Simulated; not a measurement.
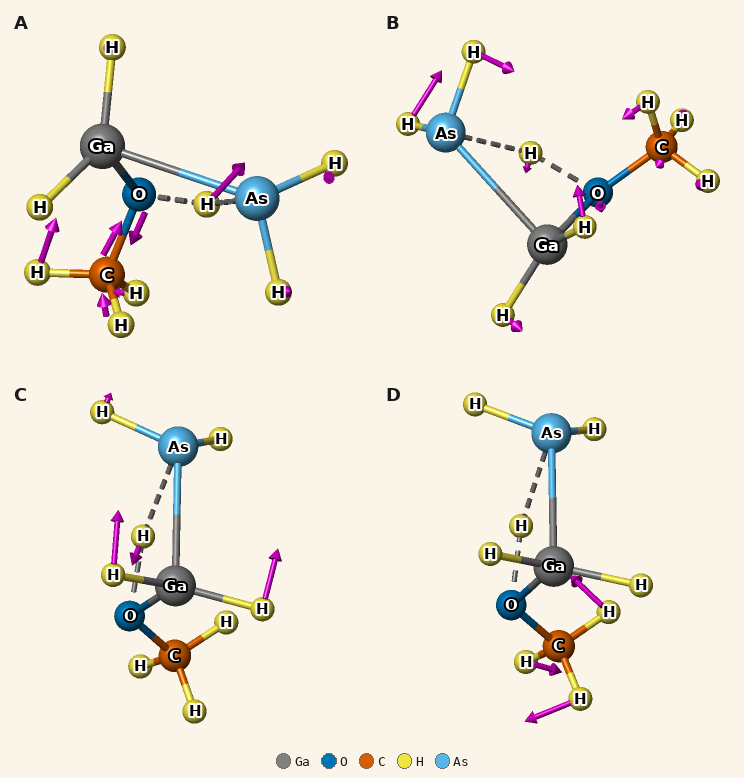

4 normal modes of one molecule or complex, as arrows. Broken sticks mark bonds that form or break. Harmonic vibrations computed with RKS PBE0-D4/def2-TZVP at a stationary point of the same level. It is a saddle point of order 1.

Match the panels to the wavenumbers 193 cm⁻¹, 668 cm⁻¹, 1101 cm⁻¹, 1486 cm⁻¹.

A: 1101 cm⁻¹
B: 193 cm⁻¹
C: 668 cm⁻¹
D: 1486 cm⁻¹

Time and hardware: a run of the PBE0-D4/def2-TZVP vibrational analysis behind this (12 atoms in its input) took 2.7 min (wall time) on 8 threads of Arm Neoverse V2. The host was shared with other jobs. The program was a development build.
